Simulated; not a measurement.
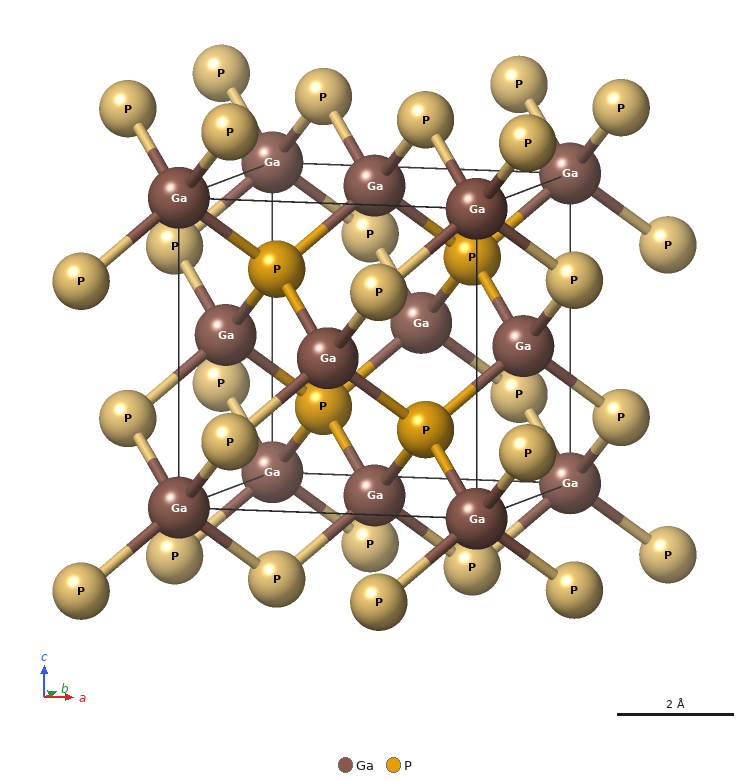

Fig. 1: The starting structure (ball-and-stick view of the cell 4 times as large as that of the calculation, set on its symmetry axes, seen slightly off an axis; neighbours outside the cell are drawn fainter). Near neighbours in the crystal (not all of them lie inside the picture): Ga has 4 P at 2.35 Å; P has 4 Ga at 2.35 Å.

# GaP: geometry relaxation (part 1 of 3)

The run: geometry relaxation of GaP (F-43m, 2 atoms in the cell). Method and program: DFT, PBE, paw_fr, spin-orbit coupling.

The structure was built on a prototype by a generator; it need not be a known phase. The run did not end well.

Input
```yaml
crystal:
  lattice:
    - [0.0, 2.7103316823, 2.7103316823]
    - [2.7103316823, 0.0, 2.7103316823]
    - [2.7103316823, 2.7103316823, 0.0]
  atoms:
    - { symbol: Ga, position: [0.0, 0.0, 0.0] }
    - { symbol: P, position: [0.25, 0.25, 0.25] }
kpoints:
  mp_grid: { grid: [11, 11, 11] }
scf:
  occupations: { method: fermi_dirac, width: 0.02 }
hamiltonian:
  xc: pbe
  pseudopotentials: { kind: paw_fr }
output:
  forces: true
  stress: true
relax:
  f_tol: 0.005
  max_steps: 40
  cell: {}
magnetization:
  noncollinear: true
  spin_orbit: true
basis:
  ecutwfc: "200 eV"
```

Command:
```bash
dft run input.yaml --threads 3 --pin off --max-ram 8192MiB --backend cpu --events-out ev --progress --plain --runs-dir out
```

The program's output
```
Warning: basis.ecutwfc = 200 eV is below the records' recommended 420 eV, and the density's cutoff is lower with it unless basis.ecutrho_ratio is high enough to keep the records' density cutoff: compare with a run at a higher cutoff
The last accepted step is kept in [file] (removed where the run ends without a failure and the disk answers)
Engine: dft, x86_64-unknown-linux-gnu
Pseudopotentials: kind: paw_fr
Pseudopotential: Ga, paw_fr, valence charge 13, recommended cutoff 420 eV (normal), Ga.paw#standard-fr
Pseudopotential: P, paw_fr, valence charge 5, recommended cutoff 420 eV (normal), P.paw#standard-fr
Functional definition: PBE
  parameter kappa = 0.804
  parameter beta = 0.06672455060314922
  exchange = pbe_x(kappa = kappa, mu = beta*pi^2/3)
  correlation = pbe_c(beta = beta)
non-collinear run that drives no moment, with spin-orbit: no starting moment large enough to seed its density (crystal.atoms[].spin), no starting occupations that ask for one, no magnetisation constraint and no magnetic field, so the semilocal B_xc is pinned to zero
Crystal: 2 atoms, lattice volume = 39.820 Å³
Basis set: ecut = 200 eV, 259 PW (Γ), exchange–correlation on 36×36×36 points (8 copies of the dense FFT grid, shifted against one another)
Bands: 26, of which v1, the nominal top of the filled ones, is band 18 counted from 1 (17 counted from 0)
Symmetry: 24 space group operations + 24 with time reversal
Magnetic group: BNS 216.75 (UNI 1577), of the structure as read, at distance tolerance 3.4e-5 Å
k-points: 56 of 1331 (time reversal used)
Projection manifold: j_resolved (fully-relativistic pseudo-atomic orbitals)
Non-local potential: Ga, projectors of the file, l = 0: 2, l = 1: 4, l = 2: 6, l = 3: 2
Non-local potential: P, projectors of the file, l = 0: 2, l = 1: 4, l = 2: 4
PAW form: soft (Blöchl's): semilocal exchange-correlation on the pseudo side does not see the compensation charge
PAW one-centre angular grid: Ga, 590 points (default); XC on 64 Gauss nodes
PAW one-centre angular grid: P, 110 points (default); XC on 64 Gauss nodes
Initial density: superposition of atomic densities (chi_scale 0.1, normalization cell, long waves kept (reshape's long-wave potential 0.00 eV rms))
Initial wavefunctions: pseudopotential atomic-orbital guess
Functional: x = pbe(κ = 0.804, μ = 0.2195149727645171), c = pbe(β = 0.06672455060314922)
SCF iter   1: F=—  HF=-4533.242530 eV  |F-HF|=—  |Δ(HF+E_count)|=         —  Δρ=5.46e-2  dr2=1.03e0  dr2_m=0.00e0 (ungated)  ethr=3.10e-3  |M|=0.00e0 ∫|m|=0.00e0 μB  |m|>n=0.0e0 m-floor=0.0e0 τ_xc=0.0e0  β_m=0.30  ⟨swp⟩=6.8  Hψ=7872  notcnv=0
preconditioner: auto → none  [insulator: Δε(μ)=1.953 eV  Ē_g=15.212 eV  σ=0.020 eV  W_gap=1.00  n_scr=14 (ndim 8)  ℏωp=25.0 eV  f_vac=0.005  D(μ)=0.00/eV (n_scr^D=0)  ε∞_Penn≈3.7]
SCF iter   2: F=—  HF=-4531.405450 eV  |F-HF|=—  |Δ(HF+E_count)|=    1.84e0  Δρ=2.56e-2  dr2=2.02e-1  dr2_m=0.00e0 (ungated)  ethr=3.10e-3  |M|=0.00e0 ∫|m|=0.00e0 μB  |m|>n=0.0e0 m-floor=0.0e0 τ_xc=0.0e0  β_m=0.45  ⟨swp⟩=2.2  Hψ=3206  notcnv=0  defer=176
SCF iter   3: F=—  HF=-4530.877321 eV  |F-HF|=—  |Δ(HF+E_count)|=   5.28e-1  Δρ=1.48e-2  dr2=4.41e-2  dr2_m=0.00e0 (ungated)  ethr=1.12e-3  |M|=0.00e0 ∫|m|=0.00e0 μB  |m|>n=0.0e0 m-floor=0.0e0 τ_xc=0.0e0  β_m=0.56  ⟨swp⟩=2.0  Hψ=2560  notcnv=0  defer=176
SCF iter   4: F=—  HF=-4530.860881 eV  |F-HF|=—  |Δ(HF+E_count)|=   1.64e-2  Δρ=3.65e-3  dr2=2.35e-3  dr2_m=0.00e0 (ungated)  ethr=2.45e-4  |M|=0.00e0 ∫|m|=0.00e0 μB  |m|>n=0.0e0 m-floor=0.0e0 τ_xc=0.0e0  β_m=0.60  ⟨swp⟩=2.0  Hψ=2560  notcnv=0  defer=176
SCF iter   5: F=—  HF=-4530.860459 eV  |F-HF|=—  |Δ(HF+E_count)|=   4.22e-4  Δρ=7.55e-4  dr2=9.51e-5  dr2_m=0.00e0 (ungated)  ethr=1.31e-5  |M|=0.00e0 ∫|m|=0.00e0 μB  |m|>n=0.0e0 m-floor=0.0e0 τ_xc=0.0e0  β_m=0.68  ⟨swp⟩=3.0  Hψ=2499  notcnv=0  defer=176
SCF iter   6: F=—  HF=-4530.860446 eV  |F-HF|=—  |Δ(HF+E_count)|=   1.26e-5  Δρ=6.07e-5  dr2=8.22e-7  dr2_m=0.00e0 (ungated)  ethr=5.29e-7  |M|=0.00e0 ∫|m|=0.00e0 μB  |m|>n=0.0e0 m-floor=0.0e0 τ_xc=0.0e0  β_m=0.84  ⟨swp⟩=2.0  Hψ=2015  notcnv=0  defer=176
SCF iter   7: F=-4530.860446 eV  HF=-4530.860446 eV  |F-HF|=7.45e-9  |Δ(HF+E_count)|=   1.83e-7  Δρ=6.56e-6  dr2=1.23e-8  dr2_m=0.00e0 (ungated)  ethr=5.56e-10  |M|=0.00e0 ∫|m|=0.00e0 μB  |m|>n=0.0e0 m-floor=0.0e0 τ_xc=0.0e0  ⟨swp⟩=4.7  Hψ=4234  notcnv=0
SCF 1 converged in 7 iterations: F = -4530.860446 eV  dr2 = 1.23e-8
  greatest PAW one-centre occupation: 0.997 electrons in one spin orbital (limit 2), on the Ga atom at site 0 (counted from 0), in its partial waves of l = 2
relax step   1: F+E_penalty+E_count = -4530.86044615 eV  Δ(F+E_penalty+E_count) = +0.000e0 eV  max|allowed force component| = 1.943e-16 eV/Å  Δτ_max = 0.0000 Å  P = +3.758 GPa  Ω = 39.820 Å³  (7 SCF iters, dr2 threshold 1.00e-7 eV, accepted)
Crystal: 2 atoms, lattice volume = 41.021 Å³
Projection manifold: j_resolved (fully-relativistic pseudo-atomic orbitals)
Initial density: handed on by an earlier stage of this run
Initial wavefunctions: those handed on with the density
iter 1 solved again at ethr=4.56e-5 eV; its pass at ethr=3.10e-3 eV (dr2=8.21e-3 eV) is discarded
SCF iter   1: F=—  HF=-4529.725299 eV  |F-HF|=—  |Δ(HF+E_count)|=         —  Δρ=6.44e-3  dr2=8.22e-3  dr2_m=0.00e0 (ungated)  ethr=4.56e-5  |M|=0.00e0 ∫|m|=0.00e0 μB  |m|>n=0.0e0 m-floor=0.0e0 τ_xc=0.0e0  β_m=0.30  ⟨swp⟩=2.3  Hψ=7216  notcnv=0
preconditioner: auto → none  [insulator: Δε(μ)=1.671 eV  Ē_g=17.664 eV  σ=0.020 eV  W_gap=1.00  n_scr=14 (ndim 8)  ℏωp=24.6 eV  f_vac=0.050  D(μ)=0.00/eV (n_scr^D=0)  ε∞_Penn≈2.9]
SCF iter   2: F=—  HF=-4529.710521 eV  |F-HF|=—  |Δ(HF+E_count)|=   1.48e-2  Δρ=2.76e-3  dr2=1.44e-3  dr2_m=0.00e0 (ungated)  ethr=4.56e-5  |M|=0.00e0 ∫|m|=0.00e0 μB  |m|>n=0.0e0 m-floor=0.0e0 τ_xc=0.0e0  β_m=0.46  ⟨swp⟩=2.1  Hψ=2918  notcnv=0
SCF iter   3: F=—  HF=-4529.705294 eV  |F-HF|=—  |Δ(HF+E_count)|=   5.23e-3  Δρ=8.00e-4  dr2=1.68e-4  dr2_m=0.00e0 (ungated)  ethr=7.99e-6  |M|=0.00e0 ∫|m|=0.00e0 μB  |m|>n=0.0e0 m-floor=0.0e0 τ_xc=0.0e0  β_m=0.58  ⟨swp⟩=2.0  Hψ=2912  notcnv=0
SCF iter   4: F=—  HF=-4529.705251 eV  |F-HF|=—  |Δ(HF+E_count)|=   4.30e-5  Δρ=2.84e-4  dr2=2.80e-5  dr2_m=0.00e0 (ungated)  ethr=9.34e-7  |M|=0.00e0 ∫|m|=0.00e0 μB  |m|>n=0.0e0 m-floor=0.0e0 τ_xc=0.0e0  β_m=0.60  ⟨swp⟩=3.0  Hψ=2601  notcnv=0
SCF iter   5: F=—  HF=-4529.705247 eV  |F-HF|=—  |Δ(HF+E_count)|=   4.34e-6  Δρ=3.68e-5  dr2=4.43e-7  dr2_m=0.00e0 (ungated)  ethr=1.56e-7  |M|=0.00e0 ∫|m|=0.00e0 μB  |m|>n=0.0e0 m-floor=0.0e0 τ_xc=0.0e0  β_m=0.72  ⟨swp⟩=2.1  Hψ=1833  notcnv=0
SCF iter   6: F=-4529.705247 eV  HF=-4529.705247 eV  |F-HF|=3.30e-9  |Δ(HF+E_count)|=   3.89e-8  Δρ=3.48e-6  dr2=3.30e-9  dr2_m=0.00e0 (ungated)  ethr=1.11e-9  |M|=0.00e0 ∫|m|=0.00e0 μB  |m|>n=0.0e0 m-floor=0.0e0 τ_xc=0.0e0  ⟨swp⟩=4.0  Hψ=4105  notcnv=0
SCF 2 converged in 6 iterations: F = -4529.705247 eV  dr2 = 3.30e-9
  greatest PAW one-centre occupation: 0.998 electrons in one spin orbital (limit 2), on the Ga atom at site 0 (counted from 0), in its partial waves of l = 2
relax step   2: F+E_penalty+E_count = -4529.70524660 eV  Δ(F+E_penalty+E_count) = +1.155e0 eV  max|allowed force component| = 1.047e-16 eV/Å  Δτ_max = 0.0000 Å  P = -12.865 GPa  Ω = 41.021 Å³  energy of the carried Pulay correction = -1.120e0 eV  (6 SCF iters, dr2 threshold 2.00e-7 eV, rejected (line search))
[... from here on the SCF iterations and repeated set-up lines of each step are left out, up to the last step ...]
SCF 3 converged in 8 iterations: F = -4530.613133 eV  dr2 = 2.92e-13
relax step   3: F+E_penalty+E_count = -4530.61313292 eV  Δ(F+E_penalty+E_count) = +2.473e-1 eV  max|allowed force component| = 7.170e-17 eV/Å  Δτ_max = 0.0000 Å  P = +0.003 GPa  Ω = 40.085 Å³  energy of the carried Pulay correction = -2.504e-1 eV  (8 SCF iters, accepted)
SCF 4 converged in 7 iterations: F = -4530.876358 eV  dr2 = 2.54e-12
relax step   4: F+E_penalty+E_count = -4530.87635757 eV  Δ(F+E_penalty+E_count) = -2.632e-1 eV  max|allowed force component| = 5.320e-17 eV/Å  Δτ_max = 0.0000 Å  P = +2.778 GPa  Ω = 40.085 Å³  stress off target by 2.78e0 GPa  SCF on the basis re-selected at this cell (its energy is not comparable with the rows above)  (7 SCF iters)
SCF 5 converged in 5 iterations: F = -4530.692912 eV  dr2 = 1.10e-8
relax step   5: F+E_penalty+E_count = -4530.69291230 eV  Δ(F+E_penalty+E_count) = +1.834e-1 eV  max|allowed force component| = 1.735e-16 eV/Å  Δτ_max = 0.0000 Å  P = +0.435 GPa  Ω = 40.283 Å³  energy of the carried Pulay correction = -1.854e-1 eV  (5 SCF iters, dr2 threshold 2.00e-7 eV, accepted)
SCF 6 converged in 4 iterations: F = -4530.658413 eV  dr2 = 2.48e-8
relax step   6: F+E_penalty+E_count = -4530.65841336 eV  Δ(F+E_penalty+E_count) = +3.450e-2 eV  max|allowed force component| = 4.106e-17 eV/Å  Δτ_max = 0.0000 Å  P = -0.000 GPa  Ω = 40.320 Å³  energy of the carried Pulay correction = -2.200e-1 eV  (4 SCF iters, dr2 threshold 2.00e-7 eV, accepted)
SCF 7 converged in 7 iterations: F = -4530.843888 eV  dr2 = 1.26e-12
relax step   7: F+E_penalty+E_count = -4530.84388793 eV  Δ(F+E_penalty+E_count) = -1.855e-1 eV  max|allowed force component| = 6.245e-17 eV/Å  Δτ_max = 0.0000 Å  P = +2.384 GPa  Ω = 40.320 Å³  stress off target by 2.38e0 GPa  SCF on the basis re-selected at this cell (its energy is not comparable with the rows above)  (7 SCF iters)
SCF 8 converged in 5 iterations: F = -4530.655535 eV  dr2 = 1.16e-8
relax step   8: F+E_penalty+E_count = -4530.65553482 eV  Δ(F+E_penalty+E_count) = +1.884e-1 eV  max|allowed force component| = 2.244e-16 eV/Å  Δτ_max = 0.0000 Å  P = +0.014 GPa  Ω = 40.523 Å³  energy of the carried Pulay correction = -1.899e-1 eV  (5 SCF iters, dr2 threshold 2.00e-7 eV, accepted)
SCF 9 converged in 7 iterations: F = -4530.870315 eV  dr2 = 1.72e-12
relax step   9: F+E_penalty+E_count = -4530.87031543 eV  Δ(F+E_penalty+E_count) = -2.148e-1 eV  max|allowed force component| = 1.966e-16 eV/Å  Δτ_max = 0.0000 Å  P = +1.653 GPa  Ω = 40.523 Å³  stress off target by 1.65e0 GPa  SCF on the basis re-selected at this cell (its energy is not comparable with the rows above)  (7 SCF iters)
SCF 10 converged in 5 iterations: F = -4530.738935 eV  dr2 = 5.71e-9
relax step  10: F+E_penalty+E_count = -4530.73893466 eV  Δ(F+E_penalty+E_count) = +1.314e-1 eV  max|allowed force component| = 2.059e-16 eV/Å  Δτ_max = 0.0000 Å  P = +0.025 GPa  Ω = 40.665 Å³  energy of the carried Pulay correction = -1.321e-1 eV  (5 SCF iters, dr2 threshold 2.00e-7 eV, accepted)
SCF 11 converged in 6 iterations: F = -4530.867979 eV  dr2 = 1.02e-11
relax step  11: F+E_penalty+E_count = -4530.86797869 eV  Δ(F+E_penalty+E_count) = -1.290e-1 eV  max|allowed force component| = 1.781e-16 eV/Å  Δτ_max = 0.0000 Å  P = +1.400 GPa  Ω = 40.665 Å³  stress off target by 1.40e0 GPa  SCF on the basis re-selected at this cell (its energy is not comparable with the rows above)  (6 SCF iters)
SCF 12 converged in 5 iterations: F = -4530.754582 eV  dr2 = 4.26e-9
relax step  12: F+E_penalty+E_count = -4530.75458209 eV  Δ(F+E_penalty+E_count) = +1.134e-1 eV  max|allowed force component| = 2.382e-16 eV/Å  Δτ_max = 0.0000 Å  P = +0.006 GPa  Ω = 40.789 Å³  energy of the carried Pulay correction = -1.139e-1 eV  (5 SCF iters, dr2 threshold 2.00e-7 eV, accepted)
SCF 13 converged in 6 iterations: F = -4530.829306 eV  dr2 = 3.35e-12
relax step  13: F+E_penalty+E_count = -4530.82930574 eV  Δ(F+E_penalty+E_count) = -7.472e-2 eV  max|allowed force component| = 1.827e-16 eV/Å  Δτ_max = 0.0000 Å  P = +1.425 GPa  Ω = 40.789 Å³  stress off target by 1.43e0 GPa  SCF on the basis re-selected at this cell (its energy is not comparable with the rows above)  (6 SCF iters)
SCF 14 converged in 5 iterations: F = -4530.712664 eV  dr2 = 4.53e-9
relax step  14: F+E_penalty+E_count = -4530.71266438 eV  Δ(F+E_penalty+E_count) = +1.166e-1 eV  max|allowed force component| = 2.059e-16 eV/Å  Δτ_max = 0.0000 Å  P = -0.267 GPa  Ω = 40.915 Å³  energy of the carried Pulay correction = -1.171e-1 eV  (5 SCF iters, dr2 threshold 2.00e-7 eV, accepted)
SCF 15 converged in 3 iterations: F = -4530.729887 eV  dr2 = 3.98e-8
relax step  15: F+E_penalty+E_count = -4530.72988713 eV  Δ(F+E_penalty+E_count) = -1.722e-2 eV  max|allowed force component| = 2.151e-16 eV/Å  Δτ_max = 0.0000 Å  P = -0.020 GPa  Ω = 40.896 Å³  energy of the carried Pulay correction = -9.989e-2 eV  (3 SCF iters, dr2 threshold 1.78e-7 eV, accepted)
SCF 16 converged in 6 iterations: F = -4530.855933 eV  dr2 = 1.13e-11
relax step  16: F+E_penalty+E_count = -4530.85593338 eV  Δ(F+E_penalty+E_count) = -1.260e-1 eV  max|allowed force component| = 1.827e-16 eV/Å  Δτ_max = 0.0000 Å  P = +1.227 GPa  Ω = 40.896 Å³  stress off target by 1.23e0 GPa  SCF on the basis re-selected at this cell (its energy is not comparable with the rows above)  (6 SCF iters)
SCF 17 converged in 4 iterations: F = -4530.770923 eV  dr2 = 1.58e-7
relax step  17: F+E_penalty+E_count = -4530.77092292 eV  Δ(F+E_penalty+E_count) = +8.501e-2 eV  max|allowed force component| = 1.642e-16 eV/Å  Δτ_max = 0.0000 Å  P = +0.188 GPa  Ω = 40.989 Å³  energy of the carried Pulay correction = -8.542e-2 eV  (4 SCF iters, dr2 threshold 2.00e-7 eV, accepted)
SCF 18 converged in 3 iterations: F = -4530.755412 eV  dr2 = 5.00e-8
relax step  18: F+E_penalty+E_count = -4530.75541206 eV  Δ(F+E_penalty+E_count) = +1.551e-2 eV  max|allowed force component| = 2.105e-16 eV/Å  Δτ_max = 0.0000 Å  P = +0.003 GPa  Ω = 41.006 Å³  energy of the carried Pulay correction = -1.009e-1 eV  (3 SCF iters, dr2 threshold 8.87e-8 eV, accepted)
SCF 19 converged in 6 iterations: F = -4530.864008 eV  dr2 = 5.90e-12
relax step  19: F+E_penalty+E_count = -4530.86400824 eV  Δ(F+E_penalty+E_count) = -1.086e-1 eV  max|allowed force component| = 1.735e-16 eV/Å  Δτ_max = 0.0000 Å  P = +0.968 GPa  Ω = 41.006 Å³  stress off target by 9.68e-1 GPa  SCF on the basis re-selected at this cell (its energy is not comparable with the rows above)  (6 SCF iters)
SCF 20 converged in 4 iterations: F = -4530.773602 eV  dr2 = 1.79e-7
relax step  20: F+E_penalty+E_count = -4530.77360169 eV  Δ(F+E_penalty+E_count) = +9.041e-2 eV  max|allowed force component| = 2.105e-16 eV/Å  Δτ_max = 0.0000 Å  P = -0.124 GPa  Ω = 41.104 Å³  energy of the carried Pulay correction = -9.067e-2 eV  (4 SCF iters, dr2 threshold 2.00e-7 eV, accepted)
SCF 21 converged in 3 iterations: F = -4530.783948 eV  dr2 = 5.54e-9
relax step  21: F+E_penalty+E_count = -4530.78394789 eV  Δ(F+E_penalty+E_count) = -1.035e-2 eV  max|allowed force component| = 1.920e-16 eV/Å  Δτ_max = 0.0000 Å  P = -0.000 GPa  Ω = 41.093 Å³  energy of the carried Pulay correction = -8.032e-2 eV  (3 SCF iters, dr2 threshold 3.87e-8 eV, accepted)
SCF 22 converged in 6 iterations: F = -4530.871058 eV  dr2 = 4.84e-12
relax step  22: F+E_penalty+E_count = -4530.87105759 eV  Δ(F+E_penalty+E_count) = -8.711e-2 eV  max|allowed force component| = 1.365e-16 eV/Å  Δτ_max = 0.0000 Å  P = +0.730 GPa  Ω = 41.093 Å³  stress off target by 7.30e-1 GPa  SCF on the basis re-selected at this cell (its energy is not comparable with the rows above)  (6 SCF iters)
SCF 23 converged in 4 iterations: F = -4530.810644 eV  dr2 = 7.99e-8
relax step  23: F+E_penalty+E_count = -4530.81064427 eV  Δ(F+E_penalty+E_count) = +6.041e-2 eV  max|allowed force component| = 1.457e-16 eV/Å  Δτ_max = 0.0000 Å  P = -0.000 GPa  Ω = 41.159 Å³  energy of the carried Pulay correction = -6.056e-2 eV  (4 SCF iters, dr2 threshold 2.00e-7 eV, accepted)
SCF 24 converged in 6 iterations: F = -4530.826105 eV  dr2 = 6.81e-14
relax step  24: F+E_penalty+E_count = -4530.82610452 eV  Δ(F+E_penalty+E_count) = -1.546e-2 eV  max|allowed force component| = 1.827e-16 eV/Å  Δτ_max = 0.0000 Å  P = +0.789 GPa  Ω = 41.159 Å³  stress off target by 7.89e-1 GPa  SCF on the basis re-selected at this cell (its energy is not comparable with the rows above)  (6 SCF iters)
SCF 25 converged in 4 iterations: F = -4530.760499 eV  dr2 = 9.38e-8
relax step  25: F+E_penalty+E_count = -4530.76049949 eV  Δ(F+E_penalty+E_count) = +6.561e-2 eV  max|allowed force component| = 1.688e-16 eV/Å  Δτ_max = 0.0000 Å  P = -0.149 GPa  Ω = 41.231 Å³  energy of the carried Pulay correction = -6.575e-2 eV  (4 SCF iters, dr2 threshold 2.00e-7 eV, accepted)
SCF 26 converged in 3 iterations: F = -4530.771218 eV  dr2 = 7.77e-9
relax step  26: F+E_penalty+E_count = -4530.77121783 eV  Δ(F+E_penalty+E_count) = -1.072e-2 eV  max|allowed force component| = 1.920e-16 eV/Å  Δτ_max = 0.0000 Å  P = +0.003 GPa  Ω = 41.219 Å³  energy of the carried Pulay correction = -5.503e-2 eV  (3 SCF iters, dr2 threshold 5.56e-8 eV, accepted)
SCF 27 converged in 6 iterations: F = -4530.901360 eV  dr2 = 1.12e-11
relax step  27: F+E_penalty+E_count = -4530.90135966 eV  Δ(F+E_penalty+E_count) = -1.301e-1 eV  max|allowed force component| = 1.874e-16 eV/Å  Δτ_max = 0.0000 Å  P = +0.421 GPa  Ω = 41.219 Å³  stress off target by 4.21e-1 GPa  SCF on the basis re-selected at this cell (its energy is not comparable with the rows above)  (6 SCF iters)
SCF 28 converged in 4 iterations: F = -4530.872022 eV  dr2 = 1.87e-8
relax step  28: F+E_penalty+E_count = -4530.87202244 eV  Δ(F+E_penalty+E_count) = +2.934e-2 eV  max|allowed force component| = 1.920e-16 eV/Å  Δτ_max = 0.0000 Å  P = +0.067 GPa  Ω = 41.251 Å³  energy of the carried Pulay correction = -2.939e-2 eV  (4 SCF iters, dr2 threshold 2.00e-7 eV, accepted)
SCF 29 converged in 3 iterations: F = -4530.866446 eV  dr2 = 6.46e-9
relax step  29: F+E_penalty+E_count = -4530.86644598 eV  Δ(F+E_penalty+E_count) = +5.576e-3 eV  max|allowed force component| = 2.151e-16 eV/Å  Δτ_max = 0.0000 Å  P = +0.001 GPa  Ω = 41.257 Å³  energy of the carried Pulay correction = -3.496e-2 eV  (3 SCF iters, dr2 threshold 1.12e-8 eV, accepted)
SCF 30 converged in 9 iterations: F = -4530.893036 eV  dr2 = 1.74e-12
relax step  30: F+E_penalty+E_count = -4530.89303649 eV  Δ(F+E_penalty+E_count) = -2.659e-2 eV  max|allowed force component| = 1.735e-16 eV/Å  Δτ_max = 0.0000 Å  P = +0.333 GPa  Ω = 41.257 Å³  stress off target by 3.33e-1 GPa  SCF on the basis re-selected at this cell (its energy is not comparable with the rows above)  (9 SCF iters)
SCF 31 converged in 4 iterations: F = -4530.864801 eV  dr2 = 1.73e-8
relax step  31: F+E_penalty+E_count = -4530.86480075 eV  Δ(F+E_penalty+E_count) = +2.824e-2 eV  max|allowed force component| = 1.966e-16 eV/Å  Δτ_max = 0.0000 Å  P = -0.006 GPa  Ω = 41.288 Å³  energy of the carried Pulay correction = -2.827e-2 eV  (4 SCF iters, dr2 threshold 2.00e-7 eV, accepted)
SCF 32 converged in 6 iterations: F = -4530.885894 eV  dr2 = 1.89e-13
```

Run time: the run behind this (2 atoms in its input) lasted 17 s of wall time on 3 threads of AMD EPYC 9R45 (Zen 5), with a peak memory of 0.47 GiB. The host was shared with other jobs. The program was a development build.
